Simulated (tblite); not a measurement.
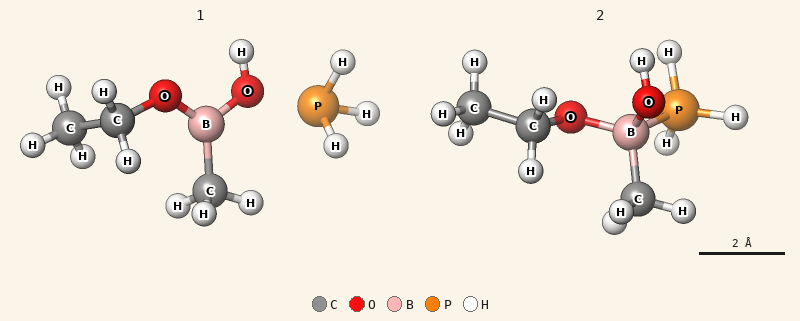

Two geometries of C₃H₁₂BO₂P, drawn at one scale. One is the start of a relaxation, the other its converged end. The picture is a ball-and-stick view, seen from a free direction.

Level of theory: tblite 0.8.0, GFN2-xTB geometry optimisation, gas phase. 

**Which of the two is the end point?**

Structure 1 is the relaxed one. After 191 geometry steps the energy has fallen by 1.930 eV. The largest move after the best rigid fit is that of an H atom, 2.51 Å. By element the largest moves are H 2.51 Å, O 1.54 Å, P 1.20 Å, C 0.91 Å, B 0.66 Å. Among the contacts that change: B–P 1.905 → 3.609 Å, O–P 2.752 → 2.540 Å, B–O 1.515 → 1.356 Å, B–O 1.472 → 1.359 Å. Bonds break: B–P (1.90 → 3.61 Å). Bond angles that change, for instance: H–P–H 109.6° → 91.5°, H–P–H 109.2° → 91.2°, H–P–H 109.0° → 92.3°. Groups turn about C–O by about 100°.

Run time: the GFN2-xTB geometry optimisation behind this (19 atoms in its input) needed 1.1 s of wall time on one thread of Arm Neoverse V2, with a peak memory of 0.18 GiB. The host was shared with other jobs, which can slow a run.
